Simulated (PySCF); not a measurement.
```yaml
atoms:
  - { symbol: N, position_ang: [3.5907, -0.6477, -0.6505] }
  - { symbol: C, position_ang: [2.6564, -0.2512, -0.1236] }
  - { symbol: C, position_ang: [1.4643, 0.2473, 0.5109] }
  - { symbol: C, position_ang: [0.8275, 1.3867, -0.3177] }
  - { symbol: C, position_ang: [-0.4226, 0.7329, -0.9112] }
  - { symbol: N, position_ang: [-0.8314, -0.1944, 0.1128] }
  - { symbol: Si, position_ang: [-2.4150, -0.8178, 0.3208] }
  - { symbol: C, position_ang: [0.3675, -0.8486, 0.5666] }
  - { symbol: H, position_ang: [1.7274, 0.5911, 1.5148] }
  - { symbol: H, position_ang: [1.5027, 1.7650, -1.0838] }
  - { symbol: H, position_ang: [0.5448, 2.2084, 0.3392] }
  - { symbol: H, position_ang: [-0.1642, 0.2102, -1.8447] }
  - { symbol: H, position_ang: [-1.2178, 1.4468, -1.1208] }
  - { symbol: H, position_ang: [-2.7885, -1.8997, -0.6052] }
  - { symbol: H, position_ang: [-2.4338, -1.3259, 1.6920] }
  - { symbol: H, position_ang: [-3.2931, 0.3317, 0.1122] }
  - { symbol: H, position_ang: [0.2259, -1.2466, 1.5720] }
  - { symbol: H, position_ang: [0.6504, -1.6818, -0.0955] }
```

Geometry: GFN2-xTB.

Method: PBE0/pcSseg-1, SCF density, gas phase, non-relativistic (PySCF).

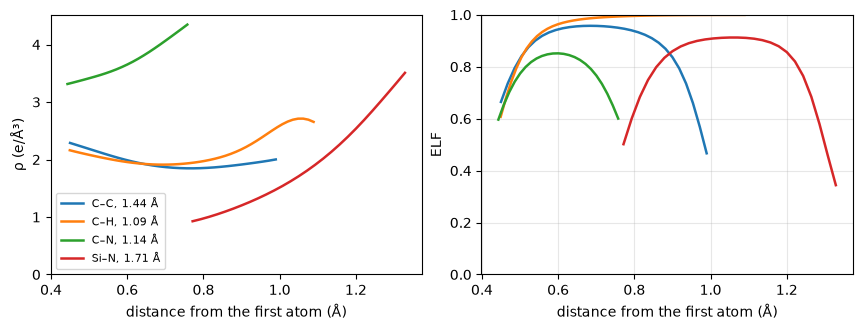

C5H10N2Si (SMILES N#C[C@H]1CCN([SiH3])C1). Electron density and electron localisation function along straight lines between neighbouring atoms. The curves leave out the atomic cores.

> Compare the contacts.

C–C (1.44 Å): ρ at the midpoint is about 1.9 e/Å³; the ELF peaks at about 0.95 between the atoms: localised, covalent bonding.
C–H (1.09 Å): the density is about 2 e/Å³ at the midpoint; the ELF climbs to about 1 towards the hydrogen, as it does in any bond to H: an ordinary covalent bond to hydrogen.
C–N (1.14 Å): ρ at the midpoint is about 3.6 e/Å³; the ELF peaks at about 0.85 between the atoms; a short, multiple covalent bond.
Si–N (1.71 Å): ρ is about 1.1 e/Å³ halfway; the ELF peaks at about 0.90 between the atoms (a polar covalent bond).

Time and hardware: the PBE0/pcSseg-1 NMR shielding run behind this (18 atoms in its input) took 36 s of wall time on one thread of Arm Neoverse V2, with a peak memory of 0.85 GiB. The host was shared, so the time is rough.
